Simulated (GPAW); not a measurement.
# Band structure of MoS₂

Two layers of MoS₂, with a = 3.117 Å in the plane. These bands were taken from an LDA calculation by GPAW (a plane-wave cutoff of 450 eV). Dots are the computed points. Zero is the top of the valence band.

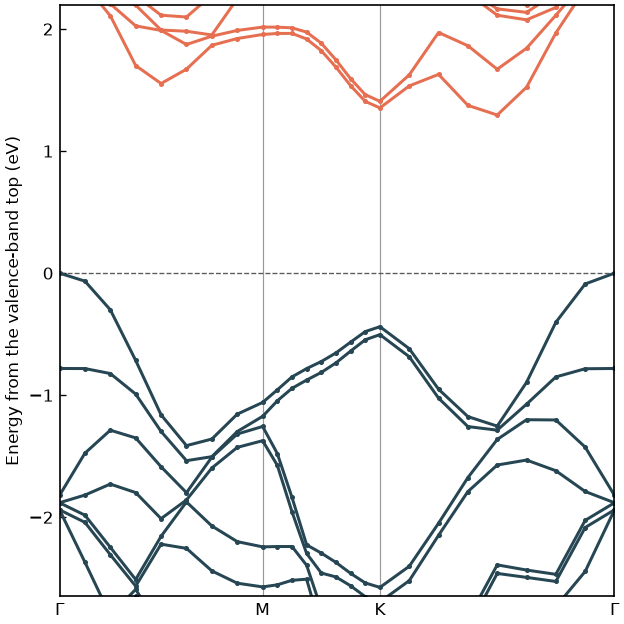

Along this path the valence-band top lies at Γ and the conduction-band bottom between Γ and K (about 50 % of the way from Γ). The gap between them is 1.30 eV and indirect; the smallest vertical gap is 1.79 eV, at K. Gaps from LDA tend to fall short of measured ones, often by a third or more. Spin–orbit coupling isn't included.

Measured cost of this study's runs, whether or not they are used above (GPAW, LDA, MoS2, 6 atoms, cutoff 450 eV):

| run | k-mesh | hardware | wall time |
| --- | --- | --- | --- |
| SCF | 12×12×1 | 8 MPI ranks of Arm Neoverse V1, shared host | 35 s |
| bands | – | 8 MPI ranks of Arm Neoverse V1, overloaded host | 57 s |

Each time is that of one step. Some steps read the files of earlier runs, which need not all be listed here.
